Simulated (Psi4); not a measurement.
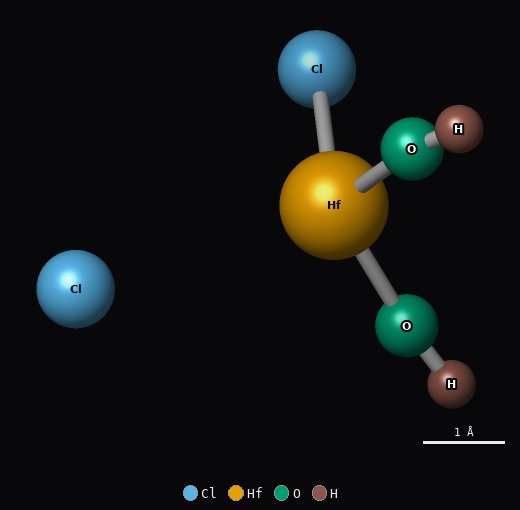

The structure as given in the input (ball-and-stick view, seen at a tilt). Sticks mark near contacts. Bond lengths as drawn: Cl–Hf 2.36 Å, Hf–O 1.90 Å and H–O 0.95 Å.

**Single-point calculation of HfH₂Cl₂O₂ (part 1 of 2)**

The run: single-point calculation of HfH₂Cl₂O₂. Method and program: PBE0/def2-TZVP, UKS, dispersion D4, core potentials def2 (Psi4 1.11).

## Input file (run.py)
```python
import psi4

psi4.set_memory('1600 MB')
psi4.set_num_threads(1)
psi4.set_output_file('cl2h2hfo2.out', False)

with open('cl2h2hfo2.xyz') as f:
    atoms = ''.join(f.readlines()[2:])
mol = psi4.geometry('0 1\n' + atoms + 'symmetry c1')

psi4.set_options({
    'basis': 'def2-TZVP',
    'reference': 'uks',
    'guess_mix': True,
})

psi4.set_options({'reference': 'uhf', 'stability_analysis': 'follow', 'max_attempts': 5})
psi4.energy("scf")
psi4.set_options({'reference': 'uks', 'stability_analysis': 'none', 'guess': 'read', 'guess_mix': False})

E, wfn = psi4.energy("PBE0-D4", molecule=mol, return_wfn=True)
print(f'PBE0-D4 energy: {E:.10f} Eh')
```

## File cl2h2hfo2.xyz
```
7
Cl2H2HfO2
Cl    -2.553383    -1.753407     0.091581
Hf    -0.998323     0.017813     0.065071
Cl     2.292700    -1.246870    -0.201240
O     -1.354243     1.126353    -1.432119
O     -1.152423     0.995683     1.682731
H     -1.554223     1.790543    -2.083639
H     -1.262203     1.599263     2.410221
```

Command:
```bash
python run.py
```

## What the program printed
```
Psi4 1.11 release

   => Loading Basis Set <=

    Name: DEF2-TZVP
    Role: ORBITAL
    Keyword: BASIS

    !!!  WARNING: ECP capability is in beta. Please check occupations closely.  !!!

         ---------------------------------------------------------
                                   SCF
                              UHF Reference
                        1 Threads,   1525 MiB Core
         ---------------------------------------------------------

  ==> Geometry <==

    Molecular point group: c1
    Full point group: C1

    Geometry (in Angstrom), charge = 0, multiplicity = 1:

       Center              X                  Y                   Z               Mass
    ------------   -----------------  -----------------  -----------------  -----------------
         CL          -1.737245918186    -1.526724837977     0.048563214363    34.968852682000
         HF          -0.182185918186     0.244495162023     0.022053214363   179.946557000000
         CL           3.108837081814    -1.020187837977    -0.244257785637    34.968852682000
         O           -0.538105918186     1.353035162023    -1.475136785637    15.994914619570
         O           -0.336285918186     1.222365162023     1.639713214363    15.994914619570
         H           -0.738085918186     2.017225162023    -2.126656785637     1.007825032230
         H           -0.446065918186     1.825945162023     2.367203214363     1.007825032230

  Running in c1 symmetry.

  Rotational constants: A =      0.06249  B =      0.03039  C =      0.02602 [cm^-1]
  Rotational constants: A =   1873.47754  B =    910.94924  C =    779.96628 [MHz]
  Nuclear repulsion =  268.671036704372852

  Charge       = 0
  Multiplicity = 1
  Electrons    = 64
  Nalpha       = 32
  Nbeta        = 32

  ==> Algorithm <==

  SCF Algorithm Type is DF.
  DIIS enabled.
  MOM disabled.
  Fractional occupation disabled.
  Guess Type is SAD.
  Energy threshold   = 1.00e-06
  Density threshold  = 1.00e-06
  Integral threshold = 1.00e-12

  ==> Primary Basis <==

  Basis Set: DEF2-TZVP
    Blend: DEF2-TZVP
    Number of shells: 70
    Number of basis functions: 188
    Number of Cartesian functions: 214
    Spherical Harmonics?: true
    Max angular momentum: 3

  Core potential: DEF2-TZVP
    Number of shells: 4
    Number of ECP primitives: 10
    Number of ECP core electrons: 60
    Max angular momentum: 3

   => Loading Basis Set <=

    Name: (DEF2-TZVP AUX)
    Role: JKFIT
    Keyword: DF_BASIS_SCF

  ==> Integral Setup <==

  DFHelper Memory: AOs need 0.166 GiB; user supplied 1.118 GiB.
  SCF_SUBTYPE=INCORE selected. In-core MEM_DF algorithm will be used.
  Using in-core AOs.

  ==> MemDFJK: Density-Fitted J/K Matrices <==

    J tasked:                   Yes
    K tasked:                   Yes
    wK tasked:                   No
    Memory [MiB]:              1144
    Algorithm:                 Core
    Schwarz Cutoff:           1E-12
    Mask sparsity (%):      14.1240
    Fitting Condition:        1E-10

   => Auxiliary Basis Set <=

  Basis Set: (DEF2-TZVP AUX)
    Blend: DEF2-UNIVERSAL-JKFIT
    Number of shells: 183
    Number of basis functions: 673
    Number of Cartesian functions: 877
    Spherical Harmonics?: true
    Max angular momentum: 6

  Minimum eigenvalue in the overlap matrix is 2.9169403837E-03.
  Reciprocal condition number of the overlap matrix is 5.7285157503E-04.
    Using symmetric orthogonalization.

  ==> Pre-Iterations <==

  SCF Guess: Superposition of Atomic Densities via on-the-fly atomic UHF (no occupation information).

   -------------------------
    Irrep   Nso     Nmo
   -------------------------
     A        188     188
   -------------------------
    Total     188     188
   -------------------------

  ==> Iterations <==

                           Total Energy        Delta E     RMS |[F,P]|

   @DF-UHF iter SAD: -1115.96328950221869   -1.11596e+03   0.00000e+00
  Mixing beta HOMO/LUMO orbitals (32,33)
   @DF-UHF iter   1: -1117.36734185506316   -1.40405e+00   4.59303e-03 ADIIS/DIIS
   @DF-UHF iter   2: -1117.09387648281654    2.73465e-01   5.12591e-03 ADIIS/DIIS
   @DF-UHF iter   3: -1117.41751606180128   -3.23640e-01   4.04029e-03 ADIIS/DIIS
   @DF-UHF iter   4: -1117.66306891957038   -2.45553e-01   6.46458e-04 ADIIS/DIIS
   @DF-UHF iter   5: -1117.67937232339204   -1.63034e-02   2.53399e-04 ADIIS/DIIS
   @DF-UHF iter   6: -1117.68270542233813   -3.33310e-03   1.19764e-04 ADIIS/DIIS
   @DF-UHF iter   7: -1117.68421140258533   -1.50598e-03   7.07419e-05 DIIS
   @DF-UHF iter   8: -1117.68482380703153   -6.12404e-04   3.79707e-05 DIIS
   @DF-UHF iter   9: -1117.68504249338184   -2.18686e-04   1.53938e-05 DIIS
   @DF-UHF iter  10: -1117.68506823573193   -2.57424e-05   4.89754e-06 DIIS
   @DF-UHF iter  11: -1117.68507053810231   -2.30237e-06   1.55678e-06 DIIS
   @DF-UHF iter  12: -1117.68507080298491   -2.64883e-07   6.00175e-07 DIIS
  Energy and wave function converged.

    Wavefunction stable under totally symmetric rotations.
    Lowest totally symmetric eigenvalue: 0.049945
    Lowest UHF->UHF stability eigenvalues:
       A 0.049945

    Stability analysis over.

  ==> Post-Iterations <==

   @Spin Contamination Metric:   1.024303842E-08
   @S^2 Expected:                0.000000000E+00
   @S^2 Observed:                1.024303842E-08
   @S   Expected:                0.000000000E+00
   @S   Observed:                0.000000000E+00

    Orbital Energies [Eh]
    ---------------------

    Alpha Occupied:

       1A   -104.853840     2A   -104.723722     3A    -20.619202
       4A    -20.619199     5A    -10.583471     6A    -10.448701
       7A     -8.049761     8A     -8.049219     9A     -8.049163
      10A     -7.915171    11A     -7.914692    12A     -7.914690
      13A     -3.041672    14A     -1.734580    15A     -1.721779
      16A     -1.708644    17A     -1.362663    18A     -1.348044
      19A     -1.100940    20A     -0.944974    21A     -0.771259
      22A     -0.755680    23A     -0.597608    24A     -0.589300
      25A     -0.580797    26A     -0.569361    27A     -0.545072
      28A     -0.502161    29A     -0.499027    30A     -0.364465
      31A     -0.358583    32A     -0.358494

    Alpha Virtual:

      33A      0.006319    34A      0.037371    35A      0.060807
      36A      0.068351    37A      0.082006    38A      0.094867
      39A      0.115008    40A      0.125261    41A      0.152458
      42A      0.209921    43A      0.244468    44A      0.246842
      45A      0.252708    46A      0.266232    47A      0.272904
      48A      0.275664    49A      0.280788    50A      0.450787
      51A      0.499629    52A      0.501830    53A      0.556989
      54A      0.565592    55A      0.581077    56A      0.584728
      57A      0.594720    58A      0.606181    59A      0.611087
      60A      0.618780    61A      0.644634    62A      0.645606
      63A      0.651745    64A      0.665620    65A      0.681919
      66A      0.692443    67A      0.712051    68A      0.715765
      69A      0.745392    70A      0.745581    71A      0.760806
      72A      0.771100    73A      0.805939    74A      0.816485
      75A      0.831984    76A      0.884957    77A      0.898386
      78A      0.924569    79A      0.954403    80A      0.984799
      81A      1.013111    82A      1.022135    83A      1.040284
      84A      1.077632    85A      1.110070    86A      1.126156
      87A      1.165594    88A      1.199697    89A      1.221821
      90A      1.450727    91A      1.482453    92A      1.489325
      93A      1.621452    94A      1.652373    95A      1.670591
      96A      1.699543    97A      1.700434    98A      1.751499
      99A      1.777464   100A      1.796659   101A      1.876109
     102A      1.921437   103A      2.006630   104A      2.093333
     105A      2.098369   106A      2.155724   107A      2.179101
     108A      2.194167   109A      2.200477   110A      2.202794
     111A      2.217627   112A      2.218729   113A      2.245505
     114A      2.370379   115A      2.375139   116A      2.378032
     117A      2.380500   118A      2.426398   119A      2.467487
     120A      2.485531   121A      2.508805   122A      2.509646
     123A      2.512671   124A      2.513998   125A      2.515319
     126A      2.520655   127A      2.520656   128A      2.527162
     129A      2.527262   130A      2.552858   131A      2.565394
     132A      2.594221   133A      2.612591   134A      2.657714
     135A      2.662803   136A      2.690956   137A      2.767209
     138A      2.826961   139A      3.000747   140A      3.024041
     141A      3.069274   142A      3.077748   143A      3.116987
     144A      3.118933   145A      3.175262   146A      3.607070
     147A      3.708262   148A      4.161064   149A      4.171986
     150A      5.473820   151A      5.480323   152A      5.494751
     153A      5.498308   154A      5.514281   155A      5.515146
     156A      5.519125   157A      5.519406   158A      5.837964
     159A      5.838225   160A      5.855667   161A      5.912748
     162A      6.679244   163A      6.686201   164A      6.713737
     165A      6.718301   166A      6.966997   167A      6.982133
     168A      6.995383   169A      7.009059   170A      7.059318
     171A      7.082654   172A      7.752527   173A      7.763064
     174A     11.479601   175A     11.487846   176A     11.578381
     177A     11.578784   178A     11.597720   179A     11.662053
     180A     24.938820   181A     25.625513   182A     36.400641
     183A     40.617339   184A     42.486380   185A     44.989097
     186A     45.011983   187A     79.473045   188A    742.580484

    Beta Occupied:

       1A   -104.853840     2A   -104.723723     3A    -20.619206
       4A    -20.619195     5A    -10.583471     6A    -10.448702
       7A     -8.049761     8A     -8.049219     9A     -8.049163
      10A     -7.915174    11A     -7.914693    12A     -7.914690
      13A     -3.041671    14A     -1.734579    15A     -1.721779
      16A     -1.708643    17A     -1.362664    18A     -1.348045
      19A     -1.100940    20A     -0.944981    21A     -0.771259
      22A     -0.755681    23A     -0.597608    24A     -0.589300
      25A     -0.580797    26A     -0.569362    27A     -0.545072
      28A     -0.502162    29A     -0.499027    30A     -0.364478
      31A     -0.358584    32A     -0.358495

    Beta Virtual:

      33A      0.006322    34A      0.037373    35A      0.060808
      36A      0.068353    37A      0.082006    38A      0.094867
      39A      0.115008    40A      0.125261    41A      0.152459
      42A      0.209921    43A      0.244468    44A      0.246842
      45A      0.252708    46A      0.266233    47A      0.272904
      48A      0.275665    49A      0.280788    50A      0.450787
      51A      0.499629    52A      0.501830    53A      0.556989
      54A      0.565592    55A      0.581077    56A      0.584728
      57A      0.594719    58A      0.606181    59A      0.611087
      60A      0.618778    61A      0.644633    62A      0.645606
      63A      0.651744    64A      0.665619    65A      0.681919
      66A      0.692443    67A      0.712050    68A      0.715764
      69A      0.745391    70A      0.745581    71A      0.760805
      72A      0.771099    73A      0.805938    74A      0.816483
      75A      0.831984    76A      0.884958    77A      0.898386
      78A      0.924570    79A      0.954404    80A      0.984800
      81A      1.013112    82A      1.022135    83A      1.040284
      84A      1.077632    85A      1.110071    86A      1.126157
      87A      1.165594    88A      1.199698    89A      1.221821
      90A      1.450727    91A      1.482453    92A      1.489325
      93A      1.621452    94A      1.652373    95A      1.670590
      96A      1.699543    97A      1.700433    98A      1.751499
      99A      1.777464   100A      1.796659   101A      1.876109
     102A      1.921437   103A      2.006630   104A      2.093333
     105A      2.098369   106A      2.155723   107A      2.179101
     108A      2.194167   109A      2.200477   110A      2.202794
     111A      2.217625   112A      2.218727   113A      2.245503
     114A      2.370379   115A      2.375139   116A      2.378032
     117A      2.380500   118A      2.426398   119A      2.467486
     120A      2.485531   121A      2.508802   122A      2.509643
     123A      2.512669   124A      2.513996   125A      2.515317
     126A      2.520655   127A      2.520655   128A      2.527162
     129A      2.527262   130A      2.552858   131A      2.565394
     132A      2.594221   133A      2.612591   134A      2.657713
     135A      2.662802   136A      2.690951   137A      2.767209
     138A      2.826961   139A      3.000747   140A      3.024041
     141A      3.069274   142A      3.077747   143A      3.116987
     144A      3.118933   145A      3.175262   146A      3.607070
     147A      3.708262   148A      4.161064   149A      4.171986
     150A      5.473819   151A      5.480323   152A      5.494751
     153A      5.498308   154A      5.514281   155A      5.515146
     156A      5.519125   157A      5.519406   158A      5.837964
     159A      5.838225   160A      5.855667   161A      5.912748
     162A      6.679244   163A      6.686201   164A      6.713737
     165A      6.718301   166A      6.966997   167A      6.982133
     168A      6.995382   169A      7.009059   170A      7.059318
     171A      7.082654   172A      7.752527   173A      7.763064
     174A     11.479601   175A     11.487846   176A     11.578381
     177A     11.578784   178A     11.597717   179A     11.662053
     180A     24.938819   181A     25.625513   182A     36.400641
     183A     40.617340   184A     42.486380   185A     44.989097
     186A     45.011983   187A     79.473045   188A    742.580484

    Final Occupation by Irrep:
              A
    DOCC [    32 ]
    SOCC [     0 ]
    NA   [    32 ]
    NB   [    32 ]

  @DF-UHF Final Energy: -1117.68507080298491

   => Energetics <=

    Nuclear Repulsion Energy =            268.6710367043728525
    One-Electron Energy =               -2094.3200386836988400
    Two-Electron Energy =                 707.9639311763411342
    Total Energy =                      -1117.6850708029846828

  UHF NO Occupations:
  HONO-2 :   30  A 2.0000000
  HONO-1 :   31  A 2.0000000
  HONO-0 :   32  A 2.0000000
  LUNO+0 :   33  A 0.0000000
  LUNO+1 :   34  A 0.0000000
  LUNO+2 :   35  A 0.0000000
  LUNO+3 :   36  A 0.0000000

Computation Completed

Properties will be evaluated at   0.000000,   0.000000,   0.000000 [a0]

Properties computed using the SCF density matrix

 Multipole Moments:

 ------------------------------------------------------------------------------------
     Multipole            Electronic (a.u.)      Nuclear  (a.u.)        Total (a.u.)
 ------------------------------------------------------------------------------------

 L = 1.  Multiply by 2.5417464519 to convert [e a0] to [Debye]
 Dipole X            :        -27.4961400           24.4748488           -3.0212911
 Dipole Y            :         32.5229715          -30.0791499            2.4438216
 Dipole Z            :          3.1446137           -2.8440591            0.3005546
 Magnitude           :                                                    3.8975373

 ------------------------------------------------------------------------------------

	total time  =         11 seconds =       0.18 minutes

   => Loading Basis Set <=

    Name: DEF2-TZVP
    Role: ORBITAL
    Keyword: BASIS

    !!!  WARNING: ECP capability is in beta. Please check occupations closely.  !!!

   => PBE0-D4(BJ,EEQ)ATM: Empirical Dispersion <=

        a1 =       0.400856
        a2 =       5.029288
       alp =      16.000000
        s6 =       1.000000
        s8 =       1.200655
        s9 =       1.000000
        ga =       3.000000
        gc =       2.000000
        wf =       6.000000
```

Time and hardware: the Psi4 run behind this (7 atoms in its input) took 23 s on one thread of Intel Xeon 6975P-C (Granite Rapids). The host was shared, so the time is rough.
